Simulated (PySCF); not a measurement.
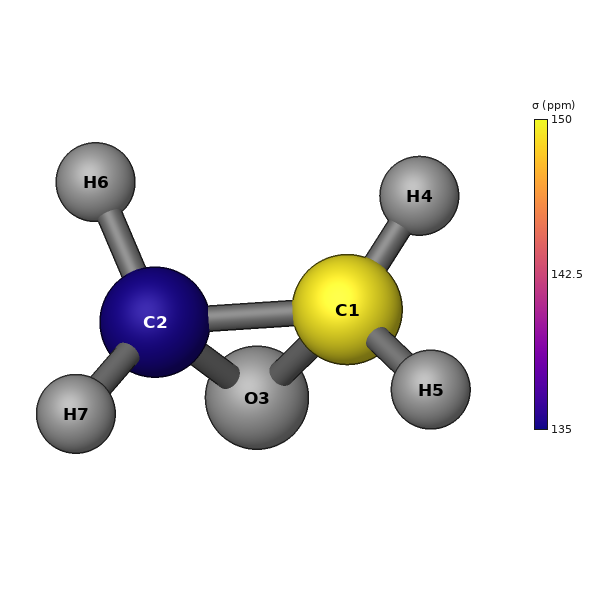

Atoms are coloured by their isotropic NMR shieldings (C only, the others grey). Geometry: a frame of a GFN2-xTB molecular-dynamics simulation, not a minimum. Properties computed with GIAO PBE0/pcSseg-1 NMR shielding, non-relativistic, gas phase (PySCF 2.14.0).

List the isotropic NMR shieldings of the C atoms.

```
atom  σ (ppm)
  C1    149.4
  C2    135.2
```

Run time: the PBE0/pcSseg-1 NMR shielding run behind this (7 atoms in its input) took 4.9 s (wall time) on one thread (processor not recorded).
